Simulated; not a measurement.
Single-point calculation, with input and output: Ge4Pt3

System: Ge4Pt3 (14 atoms in the cell).
Method: DFT, PBEsol, plane waves, PAW.

The structure was built on a prototype by a generator; it need not be a known phase.

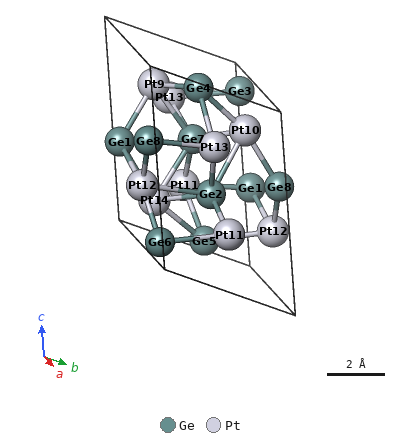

**Figure 1.** The structure (ball-and-stick view of the cell of the calculation, seen slightly off an axis; atoms are numbered from 1 in the order of the input). An atom can appear more than once, as a periodic image.

The input:
```yaml
crystal:
  lattice:
    - [5.499736, -3.656089, 0.040329]
    - [-5.500271, -3.656919, 0.040342]
    - [0.000274, 3.722896, -6.190743]
  atoms:
    - { symbol: Ge, position: [0.2053699886, 0.9807735122, 0.4306959885] }
    - { symbol: Ge, position: [0.681910989, 0.5095509181, 0.4080485003] }
    - { symbol: Ge, position: [0.2600293093, 0.9320634819, 0.9081071981] }
    - { symbol: Ge, position: [0.7308527192, 0.4555813441, 0.930825023] }
    - { symbol: Ge, position: [0.267242628, 0.5688717479, 0.0921254743] }
    - { symbol: Ge, position: [0.7581250686, 0.0583855546, 0.0886667678] }
    - { symbol: Ge, position: [0.3189648337, 0.5171257825, 0.5920693943] }
    - { symbol: Ge, position: [0.8084060121, 0.0084436211, 0.589002888] }
    - { symbol: Pt, position: [0.2724320723, 0.2572179315, 0.7920994177] }
    - { symbol: Pt, position: [0.7750466088, 0.7822760297, 0.8062606545] }
    - { symbol: Pt, position: [0.0073392927, 0.5224269252, 0.2921061475] }
    - { symbol: Pt, position: [0.5322485522, 0.0248749369, 0.3063056719] }
    - { symbol: Pt, position: [0.9659736148, 0.4695885907, 0.7001048659] }
    - { symbol: Pt, position: [0.219405733, 0.2157709554, 0.1999445258] }
basis:
  ecutwfc: 420
kpoints:
  mp_grid: { grid: [6, 6, 6] }
  KSPACING: 60
hamiltonian:
  xc: pbesol
scf:
  occupations: { method: gaussian, width: 0.1 }
  max_iter: 75
output:
  forces: true
  eigenvalues: true
  stress: true
```

Run as:
```bash
dft run input.yaml --threads 4 --pin off --max-ram 9216MiB --backend cpu --events-out ev --progress --plain --runs-dir out
```

What the program printed:
```
Error: YAML parse error: error: line 25 column 3: unknown field `KSPACING`, expected one of mp_grid, list, band_path, initial_grid, further_shifts
  --> <input>:25:3
   |
23 | kpoints:
24 |   mp_grid: { grid: [6, 6, 6] }
25 |   KSPACING: 60
   |   ^ unknown field `KSPACING`, expected one of mp_grid, list, band_path, initial_grid, further_shifts
26 | hamiltonian:
27 |   xc: pbesol
   |
```

Outcome:

| quantity | value |
| --- | --- |
| outcome | refused by the program |
| space group (tolerance 0.01 Å) | Cc (9) |
| hardware | 4 threads of Arm Neoverse V1, 24 GiB of memory available, shared host |

Diagnosis:

A setting was made wrong on purpose: a keyword of another program (`kpoints.KSPACING`). The program refused the input: “YAML parse error: error: line 25 column 3: unknown field `KSPACING`, expected one of mp_grid, list, band_path, initial_grid, further_shifts --> <input>:25:3 | 23 | kpoints: 24 | mp_grid: { grid: [6, 6, 6] } 25 | KSPACING: 60 | ^ unknown field `KSPACING`, expected one of mp_grid, list, band_path, initial_grid, …”

Time and hardware: the run behind this (14 atoms in its input) lasted 0.03 s of wall time on 4 threads of Arm Neoverse V1. The machine was shared with other jobs. The program was a development build.
